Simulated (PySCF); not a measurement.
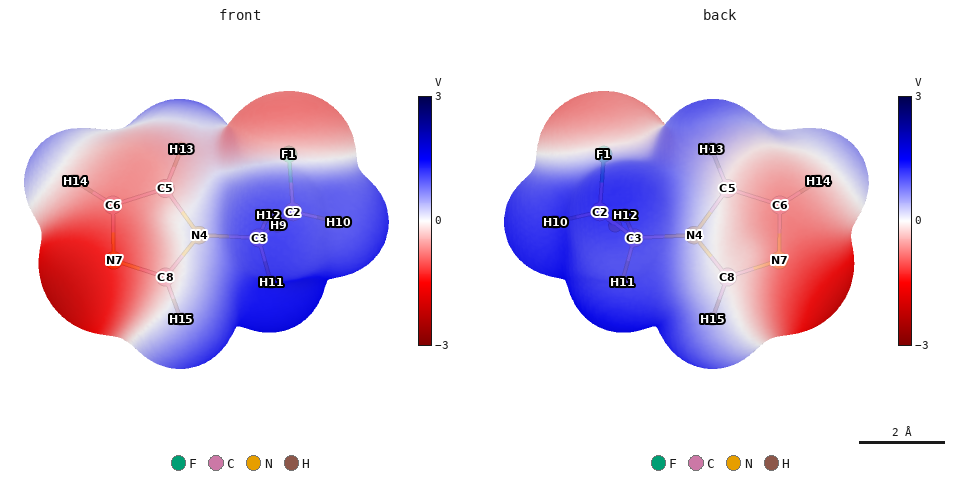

C5H7FN2. The electrostatic potential painted on the density surface at 0.002 e/bohr³, seen from the front and from behind; red is negative and blue positive.

Geometry: GFN2-xTB.

Theory: PySCF 2.14.0, CAM-B3LYP/def2-SVPD, SCF density, gas phase.

The calculation's input:

```
{"job": {"kind": "uv", "xc": "CAM-B3LYP", "basis": "def2-SVPD", "nstates": 8, "ntriplets": 3}, "charge": 0, "multiplicity": 1}
F     -1.808037    -0.823286     1.546027
C     -1.965860     0.000682     0.462313
C     -1.001557    -0.405128    -0.655513
N      0.352024    -0.027823    -0.362429
C      1.200948    -0.653342     0.509826
C      2.347473     0.084861     0.511683
N      2.221848     1.142877    -0.332131
C      1.023872     1.052853    -0.832756
H     -1.770734     1.021912     0.805201
H     -3.005451    -0.102949     0.136225
H     -1.310757     0.086412    -1.581189
H     -1.056786    -1.490381    -0.788209
H      0.915441    -1.536644     1.041901
H      3.252927    -0.077532     1.060095
H      0.600234     1.735481    -1.542958
```

Launched as:

```sh
OMP_NUM_THREADS=1 python probes_run.py task.json out
```

Q: Where is the surface potential most negative and most positive?

A: The most negative region (about −2.2 V) lies over N7, the most positive (about +1.6 V) over C2, C3 and H11. N7 is a likely acceptor of a hydrogen bond.

Q: How polar is the molecule by this calculation?

A: Its dipole moment is 4.08 D.

The TDDFT CAM-B3LYP/def2-SVPD run behind this (15 atoms in its input) took 2.2 min of wall time on one thread (processor not recorded).
